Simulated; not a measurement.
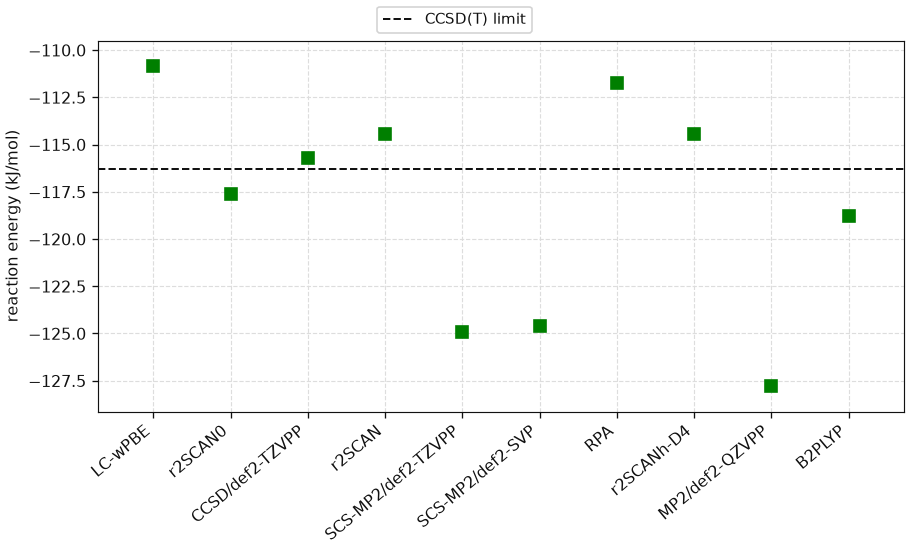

Electronic reaction energy of Si₂H₂Cl₂F₂ (F[SiH](F)[SiH](Cl)Cl) + HCl (Cl) → SiHCl₃ (Cl[SiH](Cl)Cl) + SiH₂F₂ (F[SiH2]F) (SMILES in brackets) at several levels (functionals in def2-TZVPP unless a basis is named), isolated molecules at PBE0-D4 triple-zeta geometries, minima by their frequencies, no zero-point or thermal terms. The line is frozen-core CCSD(T) at the basis limit (MP2 extrapolated from triple and quadruple zeta, plus CCSD(T) less MP2 in a smaller set). RPA and B2PLYP hold a correlation term that converges slowly with the basis, so part of the distance to the limit is basis error. No dispersion term is added to LC-wPBE, r2SCAN0, r2SCAN and B2PLYP. The distance of CCSD/def2-TZVPP, SCS-MP2/def2-TZVPP, SCS-MP2/def2-SVP and MP2/def2-QZVPP to the limit includes basis error.

> Which level comes closest to the line (CCSD(T) limit), and which misses most?

Closest CCSD/def2-TZVPP (−115.7 kJ/mol), against −116.3 kJ/mol; farthest MP2/def2-QZVPP (−127.8 kJ/mol).

> What range do the values span, the line included?

From −127.8 kJ/mol (MP2/def2-QZVPP) to −110.9 kJ/mol (LC-wPBE).

Caveats: one conformer of each flexible molecule.
